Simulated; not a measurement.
# Si2BPC2 (zincblende [110] superlattice): converging the G0W0 gap

Wanted: a G0W0 gap for Si2BPC2 (zincblende [110] superlattice) that is converged in bands and cutoff, or an estimate of the limit.

Method: G0W0 on PBEsol, plane waves, PAW; PAW set soft_1.

### 1. The starting structure

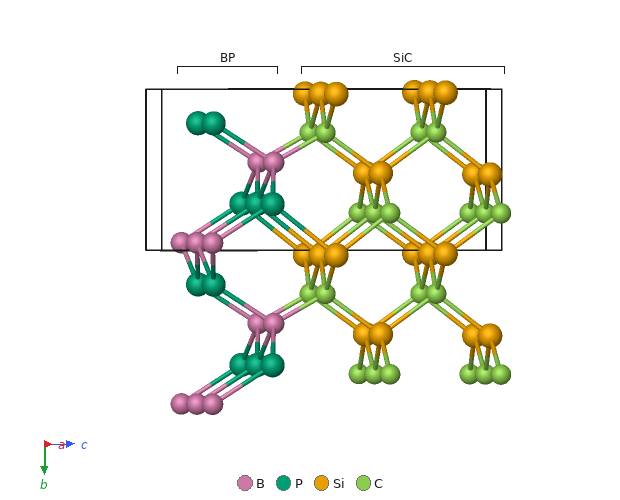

The starting structure, seen from the side, with the c axis across the page (boron pink, phosphorus teal, silicon orange, carbon green). 2×2×1 cells are drawn. Some periodic images of atoms are drawn too.

The cell holds 12 atoms: 2 B, 2 P, 4 Si and 4 C. Cell: a = 3.123 Å, b = 4.423 Å, c = 9.418 Å, α = 90.0°, β = 90.0°, γ = 90.0°. It derives from BP. Regions: BP, 4 atoms (2 B and 2 P); SiC, 8 atoms (4 Si and 4 C). The structure's axis is c.

The structure was relaxed with PBEsol. The runs that relaxed it are not among those shown.

### 2. 86 empty bands, screening to 44 eV

Now the one-shot GW correction: screening in the RPA, then the self-energy of the levels asked for. This step takes PAW set soft_1 files.

input.yaml

```yaml
crystal:
  lattice:
    - [3.1227157746, 0.0, 0.0]
    - [0.0, 4.4229345979, 1.60864e-05]
    - [0.0, 3.3678e-05, 9.4176319605]
  atoms:
    - { symbol: B, position: [0.0, -0.0471262999, 0.0720823415] }
    - { symbol: P, position: [0.5, 0.211259451, 0.0983089633] }
    - { symbol: B, position: [0.5, 0.4528809742, 0.2749186048] }
    - { symbol: P, position: [0.0, 0.7112628512, 0.2486944453] }
    - { symbol: Si, position: [0.0, 0.0291345413, 0.4359758668] }
    - { symbol: C, position: [0.5, 0.2688458755, 0.4267934494] }
    - { symbol: Si, position: [0.5, 0.5204750541, 0.5896900972] }
    - { symbol: C, position: [0.0, 0.7674112616, 0.5942206937] }
    - { symbol: Si, position: [0.0, 0.0204723415, 0.7573110778] }
    - { symbol: C, position: [0.5, 0.2674097425, 0.7527801341] }
    - { symbol: Si, position: [0.5, 0.5291298175, 0.9110258636] }
    - { symbol: C, position: [0.0, 0.7688443897, 0.9202063615] }
kpoints:
  mp_grid: { grid: [4, 4, 2] }
hamiltonian:
  xc: pbesol
  pseudopotentials: { kind: paw, paw: { folder: soft_1 }, xc_functional: pbe }
scf:
  occupations: { method: fixed }
gw:
  n_empty_bands: 86
  ecut_chi: 44
  qp_bands: [v4, c4]
  qp_kpoints: band_edges
  screening: { model: contour_deformation }
```

Started as:

```bash
$ dft run input.yaml --threads 4 --pin off --max-ram 17510MiB --backend cpu --events-out ev --progress --plain --runs-dir out
```

Numbers of over 12 decimals in the logs are rounded to 6 here.

The log of the run:

```text
Warning: 2 symmetry operations that the atoms keep within the bar at which the run's group was sought (crystal.symmetry.tolerance 1.0e-5, or twice it) were not taken beside the 2 unitary ones that the detection took (of a slab, those that keep its plane). If the more symmetric cell is meant, write the vectors of crystal.lattice to more decimals, or, with the positions in fractional coordinates, give it by lengths and [...]
Engine: dft, aarch64-unknown-linux-gnu
Pseudopotentials: kind: paw
Pseudopotential: B, paw, valence charge 3, recommended cutoff 420 eV (normal), soft_1/B.paw
Pseudopotential: P, paw, valence charge 5, recommended cutoff 420 eV (normal), soft_1/P.paw
Pseudopotential: Si, paw, valence charge 4, recommended cutoff 420 eV (normal), soft_1/Si.paw
Pseudopotential: C, paw, valence charge 4, recommended cutoff 420 eV (normal), soft_1/C.paw
Functional definition: PBEsol
  exchange = pbesol_x
  correlation = pbesol_c
Crystal: 12 atoms, lattice volume = 130.072 Å³
Basis set: ecut = 420 eV, 2543 PW (Γ)
Bands: 36, of which v1, the nominal top of the filled ones, is band 24 counted from 1 (23 counted from 0)
Symmetry: 2 space group operations
Space group: Pm (ITA 6), of the structure as read, at distance tolerance 5.1e-5 Å
k-points: 18 of 32 (time reversal used)
Non-local potential: B, projectors of the file, l = 0: 2, l = 1: 2, l = 2: 1
Non-local potential: P, projectors of the file, l = 0: 2, l = 1: 2, l = 2: 1
Non-local potential: Si, projectors of the file, l = 0: 2, l = 1: 2, l = 2: 1
Non-local potential: C, projectors of the file, l = 0: 2, l = 1: 2, l = 2: 1
PAW form: soft (Blöchl's): semilocal exchange-correlation on the pseudo side does not see the compensation charge
PAW frozen core: B, regenerated for the run's functional, and the local potential with it (the file was generated under x = pbe(κ = 0.804, μ = 0.219515), c = pbe(β = 0.066725))
PAW frozen core: P, regenerated for the run's functional, and the local potential with it (the file was generated under x = pbe(κ = 0.804, μ = 0.219515), c = pbe(β = 0.066725))
PAW frozen core: Si, regenerated for the run's functional, and the local potential with it (the file was generated under x = pbe(κ = 0.804, μ = 0.219515), c = pbe(β = 0.066725))
PAW frozen core: C, regenerated for the run's functional, and the local potential with it (the file was generated under x = pbe(κ = 0.804, μ = 0.219515), c = pbe(β = 0.066725))
PAW one-centre angular grid: B, 110 points (default); XC on 64 Gauss nodes
PAW one-centre angular grid: P, 110 points (default); XC on 64 Gauss nodes
PAW one-centre angular grid: Si, 110 points (default); XC on 64 Gauss nodes
PAW one-centre angular grid: C, 110 points (default); XC on 64 Gauss nodes
Initial density: superposition of atomic densities (chi_scale 0.1, normalization cell, long waves kept (reshape's long-wave potential 0.27 eV rms))
Initial wavefunctions: pseudopotential atomic-orbital guess
Functional: x = pbesol(κ = 0.804, μ = 0.123457), c = pbesol(β = 0.046)
SCF iter   1: F=—  HF=-5267.589715 eV  |F-HF|=—  |Δ(HF+E_count)|=         —  Δρ=1.13e-1  dr2=2.09e1  ethr=3.10e-3  ⟨swp⟩=5.3  Hψ=2728  notcnv=0  defer=169
preconditioner: auto → Resta (q_TF=auto, 2.311 Å⁻¹)  ε∞=4.6  [insulator: Δε(μ)=1.729 eV  Ē_g=11.933 eV  n_scr=22 (ndim 8)  ℏωp=22.6 eV  f_vac=0.000  ε∞_Penn≈4.6]
SCF iter   2: F=—  HF=-5261.699673 eV  |F-HF|=—  |Δ(HF+E_count)|=    5.89e0  Δρ=4.29e-2  dr2=2.33e0  ethr=3.10e-3  ⟨swp⟩=3.0  Hψ=1380  notcnv=0  defer=174
SCF iter   3: F=—  HF=-5261.033173 eV  |F-HF|=—  |Δ(HF+E_count)|=   6.67e-1  Δρ=1.49e-2  dr2=2.27e-1  ethr=3.10e-3  ⟨swp⟩=2.6  Hψ=941  notcnv=0  defer=175
SCF iter   4: F=—  HF=-5260.985276 eV  |F-HF|=—  |Δ(HF+E_count)|=   4.79e-2  Δρ=1.86e-3  dr2=4.04e-3  ethr=4.72e-4  ⟨swp⟩=3.0  Hψ=1122  notcnv=0  defer=180
SCF iter   5: F=—  HF=-5260.986427 eV  |F-HF|=—  |Δ(HF+E_count)|=   1.15e-3  Δρ=5.76e-4  dr2=3.06e-4  ethr=8.42e-6  ⟨swp⟩=3.3  Hψ=878  notcnv=0  defer=180
SCF iter   6: F=—  HF=-5260.986635 eV  |F-HF|=—  |Δ(HF+E_count)|=   2.08e-4  Δρ=5.98e-5  dr2=5.05e-6  ethr=6.37e-7  ⟨swp⟩=2.6  Hψ=981  notcnv=0  defer=180
SCF iter   7: F=—  HF=-5260.986635 eV  |F-HF|=—  |Δ(HF+E_count)|=   7.79e-7  Δρ=2.00e-5  dr2=7.05e-7  ethr=1.05e-8  ⟨swp⟩=2.0  Hψ=982  notcnv=0  defer=179
SCF iter   8: F=-5260.986635 eV  HF=-5260.986635 eV  |F-HF|=1.37e-8  |Δ(HF+E_count)|=   1.32e-7  Δρ=4.48e-6  dr2=2.86e-8  ethr=2.08e-10  ⟨swp⟩=14.8  Hψ=4093  notcnv=0
SCF 1 converged in 8 iterations: F = -5260.986635 eV  dr2 = 2.86e-8
  greatest PAW one-centre occupation: 0.767 electrons in one spin orbital (limit 2), on the P atom at site 3 (counted from 0), in its partial waves of l = 0
NSCF: frozen V_eff on 18 k-points
G₀W₀ screening: q 1/18
[... further progress lines ...]
SCF converged after 8 iterations
Free energy (F): -5260.986635 eV
Harris-Foulkes:  -5260.986635 eV  (|F-HF|=1.37e-8)
Internal energy: -5260.986635 eV  (E = F + TS)
E sigma→0 (E₀):  -5260.986635 eV
Fermi energy:    10.101364 eV
--- Per-component energies (eV) ---
  E_band       = 154.350698
  E_kinetic    = 770.471729
  E_local      = -519.264222  (includes V_loc(G=0)·N_el)
  E_nonlocal   = 262.127647
  E_hartree    = 167.079810
  E_xc         = -630.281446
  E_vxc        = -635.112102  (∫ρ·V_xc dr)
  E_paw        = -3611.782259  (= ΣΔE_a)
  E_vpaw       = -58.032285  (= ΣTr[D̂ρ^β])
  E_aug_tail   = 0.000222  (compensation charges beyond the density's cutoff)
  E_ewald      = -1699.670374
  E_core_change = 0.332259  (= ΣΔE_core)
  E_smearing   = -0.000000  (= −TS)
  E_closure    = 0.000000  (closes the sum)
  Σ components = -5260.986635   (vs F -5260.986635, Δ=0.00e0)
--- Band table (eV; the first three rows and the last of 18) ---
  k-point 0: bands = [... 20 lower, 8.8173, 9.2791, 9.6024, 10.0574, 10.5208, 12.0669, 12.6466, 12.9276, ... 8 higher]
  k-point 1: bands = [... 20 lower, 8.3554, 8.9374, 9.1727, 10.1014, 11.2158, 11.7866, 13.1320, 14.0181, ... 8 higher]
  k-point 2: bands = [... 20 lower, 8.6293, 8.6805, 8.7733, 9.4069, 11.0776, 12.5992, 13.0965, 13.3861, ... 8 higher]
  k-point 17: bands = [... 20 lower, 7.3641, 7.3642, 7.8045, 7.8045, 13.6341, 13.6341, 14.1114, 14.1115, ... 8 higher]
--- G₀W₀: contour deformation, 7 samples at zero and on the imaginary axis and 1 off it, 32 q-points, 86 empty bands' worth ---
  eigenvalues of the whole cell's RPA ε∞ on this k-mesh (on a slab, of 1 + 4πα/V) = 8.2352, 8.3552, 9.9963; static W/v taken at q = 0 is 0.109855
  gw.qp_kpoints: band_edges: 8 of 18 stored k-points solved, in 1 pass; an edge of the gap read off the rows below is read off those points alone
    valence top: of the k-points left out ik 2 came nearest to being solved in a further pass, in band 24 (counted from 1, as in the quasiparticle table): it holds the edge there only if its correction is more favourable than any solved in that band by at least 0.694 eV; those differ by 0.352 eV
    conduction bottom: of the k-points left out ik 2 came nearest to being solved in a further pass, in band 25 (counted from 1, as in the quasiparticle table): it holds the edge there only if its correction is more favourable than any solved in that band by at least 0.589 eV; those differ by 0.288 eV
    ik  band        ε_KS         Σx   Σc(E_QP)       V_xc       Z   E_QP_lin       E_QP  E_QP is
     0    21      8.8173   -18.0939     2.8711   -15.4997  0.7923     9.0935     9.0942  root
     0    22      9.2791   -17.4244     2.4658   -15.2907  0.7981     9.6103     9.6111  root
     0    23      9.6024   -17.3912     2.3622   -15.3832  0.7998     9.9559     9.9566  root
     0    24     10.0574   -17.1219     2.2559   -15.2051  0.7997    10.3958    10.3965  root
     0    25     10.5208    -7.2450    -3.6118   -11.6684  0.8158    11.3368    11.3324  root
     0    26     12.0669    -7.3815    -3.8586   -12.1794  0.8113    13.0128    13.0062  root
     0    27     12.6466    -7.1426    -4.1048   -12.2235  0.8096    13.6315    13.6227  root
     0    28     12.9276    -7.2520    -4.0567   -12.3369  0.8116    13.9652    13.9559  root
     1    21      8.3554   -17.5751     2.6439   -15.1360  0.7927     8.5598     8.5602  root
     1    22      8.9374   -18.1462     2.9024   -15.5614  0.7940     9.2542     9.2550  root
     1    23      9.1727   -16.9585     2.2546   -14.9479  0.7982     9.4163     9.4167  root
     1    24     10.1014   -17.1924     2.2584   -15.2816  0.7999    10.4483    10.4490  root
     1    25     11.2158    -7.1905    -3.8119   -11.8790  0.8138    12.0982    12.0924  root
     1    26     11.7866    -7.2145    -3.8798   -12.0058  0.8120    12.7047    12.6981  root
     1    27     13.1320    -7.4758    -4.0235   -12.5405  0.8024    14.1833    14.1732  root
     1    28     14.0181    -7.4915    -4.2310   -12.8414  0.8009    15.1502    15.1370  root
     3    21      8.5113   -17.8325     2.8758   -15.1708  0.7907     8.7250     8.7255  root
     3    22      8.8298   -17.6252     2.6086   -15.2957  0.7957     9.1083     9.1089  root
     3    23      9.1870   -17.3843     2.4163   -15.2750  0.7972     9.4933     9.4940  root
     3    24      9.4275   -17.1074     2.3819   -14.9877  0.7961     9.6892     9.6897  root
     3    25     11.8103    -7.1229    -3.9534   -11.9948  0.8120    12.7357    12.7289  root
     3    26     12.2148    -7.3812    -3.9386   -12.2748  0.8097    13.1775    13.1698  root
     3    27     13.4839    -7.5580    -4.0800   -12.6963  0.8015    14.5531    14.5420  root
     3    28     13.9003    -7.9514    -4.1859   -13.2734  0.7988    15.0498    15.0363  root
[...]
16    21      7.9870   -17.8664     2.9202   -15.1380  0.7898     8.1786     8.1789  root
    16    22      7.9870   -17.8664     2.9202   -15.1380  0.7898     8.1786     8.1789  root
    16    23      8.2068   -17.8214     2.8296   -15.2084  0.7908     8.4230     8.4235  root
    16    24      8.2068   -17.8214     2.8296   -15.2084  0.7908     8.4230     8.4235  root
    16    25     13.5606    -8.2998    -4.0661   -13.4523  0.8025    14.6589    14.6470  root
    16    26     13.5606    -8.2998    -4.0661   -13.4523  0.8025    14.6589    14.6470  root
    16    27     13.8175    -7.8489    -4.1086   -13.0750  0.7994    14.9482    14.9351  root
    16    28     13.8175    -7.8489    -4.1086   -13.0750  0.7994    14.9482    14.9351  root
```

Elapsed: 36 s, on 4 threads of Arm Neoverse V1, shared host; peak memory 0.66 GiB; 2.2 min of CPU time.

This step gave:

| Property | Result |
| --- | --- |
| bands summed | 110 |
| RPA ε∞ on this mesh (eigenvalues) | 8.235, 8.355, 9.996 |
| plane waves in the screening matrix | 85 |
| q-points in the mesh | 32 |
| G0W0 gap on the mesh | 0.8378 eV |
| k of the valence top | 0, 0, -0.5 |
| k of the conduction bottom | -0.5, 0, -0.5 |
| starting gap on the mesh | 0.3869 eV |
| Z at the valence top | 0.7999 |
| Z at the conduction bottom | 0.8169 |
| least direct G0W0 gap on the computed points | 0.9359 eV |

The gap on the mesh goes from 0.39 eV to 0.84 eV, a correction of +0.45 eV. Between the two edge states, bare exchange in place of the xc potential would open the gap by 6.26 eV, and correlation takes back 5.80 eV.

### 3. 340 empty bands, screening to 110 eV

Another rung: the empty bands reach about as high as the screening cutoff, so the two stay in balance.

Changes to input.yaml since step 2:

```diff
@@ -26,4 +26,4 @@
 gw:
-  n_empty_bands: 86
-  ecut_chi: 44
+  n_empty_bands: 340
+  ecut_chi: 110.0
   qp_bands: [v4, c4]
```

The log of the run:

```text
[...]
Crystal: 12 atoms, lattice volume = 130.072 Å³
Basis set: ecut = 420 eV, 2543 PW (Γ)
Bands: 36, of which v1, the nominal top of the filled ones, is band 24 counted from 1 (23 counted from 0)
[... 1 set-up line as in the run before ...]
[...]
k-points: 18 of 32 (time reversal used)
[...]
SCF iter   1: F=—  HF=-5267.589715 eV  |F-HF|=—  |Δ(HF+E_count)|=         —  Δρ=1.13e-1  dr2=2.09e1  ethr=3.10e-3  ⟨swp⟩=5.3  Hψ=2728  notcnv=0  defer=169
[...]
SCF iter   8: F=-5260.986635 eV  HF=-5260.986635 eV  |F-HF|=1.37e-8  |Δ(HF+E_count)|=   1.32e-7  Δρ=4.48e-6  dr2=2.86e-8  ethr=2.08e-10  ⟨swp⟩=14.8  Hψ=4093  notcnv=0
SCF 1 converged in 8 iterations: F = -5260.986635 eV  dr2 = 2.86e-8
[...]
NSCF: frozen V_eff on 18 k-points
G₀W₀ screening: q 1/18
[... further progress lines ...]
SCF converged after 8 iterations
Free energy (F): -5260.986635 eV
[...]
Internal energy: -5260.986635 eV  (E = F + TS)
E sigma→0 (E₀):  -5260.986635 eV
Fermi energy:    10.101364 eV
[...]
--- Band table (eV; the first three rows and the last of 18) ---
  k-point 0: bands = [... 20 lower, 8.8173, 9.2791, 9.6024, 10.0574, 10.5208, 12.0669, 12.6466, 12.9276, ... 8 higher]
  k-point 1: bands = [... 20 lower, 8.3554, 8.9374, 9.1727, 10.1014, 11.2158, 11.7866, 13.1320, 14.0181, ... 8 higher]
  k-point 2: bands = [... 20 lower, 8.6293, 8.6805, 8.7733, 9.4069, 11.0776, 12.5992, 13.0965, 13.3861, ... 8 higher]
  k-point 17: bands = [... 20 lower, 7.3641, 7.3642, 7.8045, 7.8045, 13.6341, 13.6341, 14.1114, 14.1115, ... 8 higher]
[...]
0    21      8.8173   -18.0939     2.1606   -15.4997  0.7823     8.3822     8.3836  root
     0    22      9.2791   -17.4244     1.7397   -15.2907  0.7881     8.8840     8.8850  root
     0    23      9.6024   -17.3912     1.6276   -15.3832  0.7892     9.2210     9.2220  root
     0    24     10.0574   -17.1219     1.5152   -15.2051  0.7892     9.6548     9.6558  root
     0    25     10.5208    -7.2450    -4.0481   -11.6684  0.8098    10.8969    10.8960  root
     0    26     12.0669    -7.3815    -4.3724   -12.1794  0.8045    12.4937    12.4924  root
     0    27     12.6466    -7.1426    -4.6015   -12.2235  0.8029    13.1281    13.1259  root
     0    28     12.9276    -7.2520    -4.5806   -12.3369  0.8050    13.4341    13.4320  root
[...]
16    25     13.5606    -8.2998    -4.6308   -13.4523  0.7942    14.0849    14.0823  root
    16    26     13.5606    -8.2998    -4.6308   -13.4523  0.7942    14.0849    14.0823  root
    16    27     13.8175    -7.8489    -4.7024   -13.0750  0.7908    14.3440    14.3413  root
    16    28     13.8175    -7.8489    -4.7024   -13.0750  0.7908    14.3440    14.3413  root
```

Elapsed: 4.7 min, on 4 threads; peak memory 2.1 GiB; 18 min of CPU time.

Numbers from this step:

| Quantity | Value |
| --- | --- |
| bands summed | 364 |
| RPA ε∞ on this mesh (eigenvalues) | 7.967, 8.100, 9.658 |
| plane waves in the screening matrix | 347 |
| q-points in the mesh | 32 |
| G0W0 gap on the mesh | 1.147 eV |
| k of the valence top | 0, 0, -0.5 |
| k of the conduction bottom | -0.5, 0, -0.5 |
| starting gap on the mesh | 0.3869 eV |
| Z at the valence top | 0.7892 |
| Z at the conduction bottom | 0.8110 |
| least direct G0W0 gap on the computed points | 1.240 eV |

Against the run with 4×4×2 mesh, 86 empty bands, screening to 44 eV, PAW set soft_1 files, the gap moves by +0.31 eV.

### 4. The runs together

Times are wall times on 4 threads of Arm Neoverse V1, shared host, good to a factor of about two.

```csv
mesh,files,frequency,bands summed,cutoff (eV),start (eV),G0W0 (eV),time,host memory (GiB)
4×4×2,PAW set soft_1,contour deformation,110,44,0.387,0.838,36 s,0.66
4×4×2,PAW set soft_1,contour deformation,364,110,0.387,1.147,4.7 min,2.1
```

How the two edges are built up, in eV (the quasiparticle level is the starting level plus Σx plus Σc less Vxc):

```csv
run,edge,start,Σx,Σc,Vxc,Z,QP
110 bands,valence top,10.10,-17.19,2.26,-15.28,0.80,10.45
110 bands,conduction bottom,10.49,-7.28,-3.55,-11.63,0.82,11.29
364 bands,valence top,10.10,-17.19,1.51,-15.28,0.79,9.70
364 bands,conduction bottom,10.49,-7.28,-3.98,-11.63,0.81,10.85
```

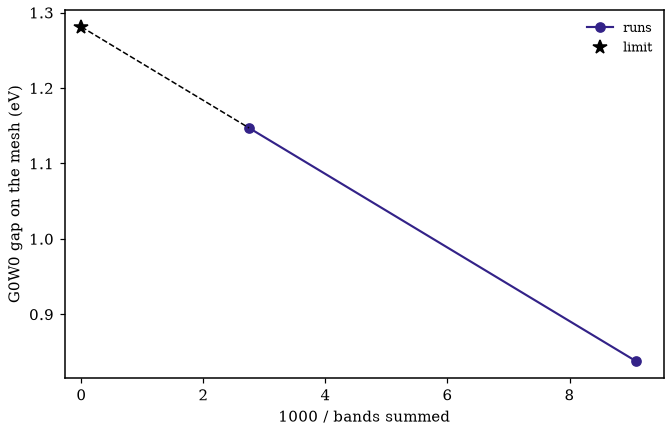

The gap against one over the number of bands; the dashed line carries the two highest rungs to the limit.

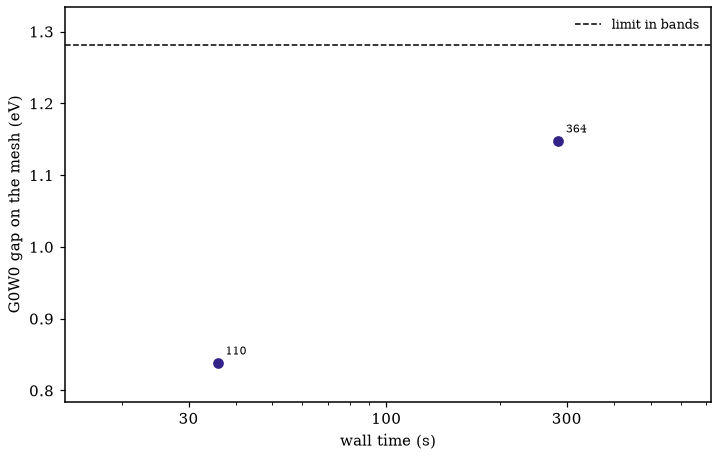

Result against wall time.

### 5. Results

| Quantity | Value |
| --- | --- |
| 110 bands, 44 eV | 0.838 eV |
| 364 bands, 110 eV | 1.147 eV |
| estimated limit in bands and cutoff | 1.28 eV |
| mesh and start | 4×4×2, PBEsol |

A line in one over the bands through the two rungs gives 1.28 eV, +0.13 eV from the top rung; with two points alone it is an unchecked estimate. The rungs stand 0.44 eV (110 bands) and 0.13 eV (364 bands) from it. From 110 to 364 bands the gap moves by +0.31 eV while the time grows 7.9-fold. Σc changes by −0.75 eV at the valence top and −0.44 eV at the conduction bottom, so the levels themselves move more than the gap between them. The 4×4×2 mesh is coarse for this cell (its supercell is 12 Å along the shortest edge). The RPA ε∞ on it, from the PBEsol start, is 7.97, 8.10 and 9.66; such meshes misread the long-range screening, most where the gap is narrow.

[Paths, hosts, dates, memory and timing lines, banners, echoed tables and standing remarks are left out of the program output.]

[Logs are printed without paths, hosts, clocks, repeated set-up lines and the standing remarks that a program may print on its own settings, such as how far it seeks lower states.]

[Runs of the session that timed out or met a known fault of the program may be left out.]

[Cells called generated may have been cut or substituted from an entry of the Crystallography Open Database or the Materials Project.]

[Hosts, paths, dates, database ids (printed as entryN), source tags and the programs' standing remarks are cut or masked in the printed files.]
